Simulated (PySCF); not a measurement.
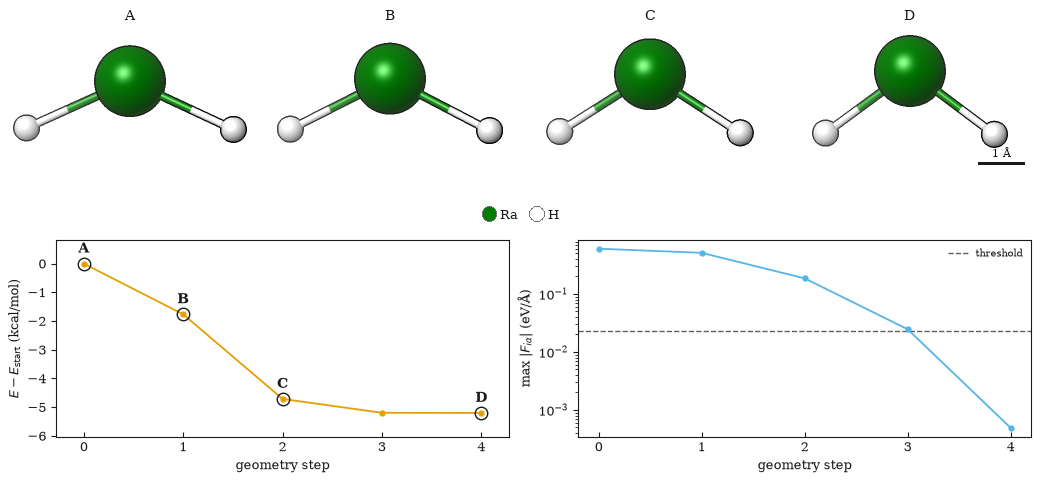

Frames of a relaxation of RaH2, marked on the history of the run. Style: ball-and-stick. Shown at a tilt.

The calculation used PySCF 2.14.0, RKS PBE0, Ra CRENBL with ECP78, H def2-SVP; non-relativistic Hamiltonian with scalar-relativistic core potentials; density fitting. Settings: symmetry kept (C2v).

Describe the path.

Answer. The energy falls by 5.20 kcal/mol in 4 geometry steps. The largest force component goes from 0.6 to 0.00049 eV/Å. The largest moves after the best rigid fit, 0.44 Å, are those of H atoms. Largest moves by element: H 0.44 Å, Ra 0.22 Å. Some distances before and after: H–Ra 2.570 → 2.365 Å. Bond angles that change, for instance: H–Ra–H 131.8° → 108.2°. From step 0 to 1: H atoms move most (0.09 Å), energy −1.77 kcal/mol. From step 1 to 2: H atoms move most (0.22 Å), energy −2.95 kcal/mol. From step 2 to 4: H atoms move most (0.14 Å), energy −0.49 kcal/mol.

```
step  E − E(0), kcal/mol  largest force component, eV/Å
   0                0.00                         0.6029
   1               -1.77                         0.5120
   2               -4.71                         0.1856
   3               -5.19                         0.0246
   4               -5.20                         0.0005
```

Timing: the PySCF run behind this (3 atoms in its input) took 1.9 s of wall time on 2 threads of Arm Neoverse V1. The host was shared with other jobs, which can slow a run.
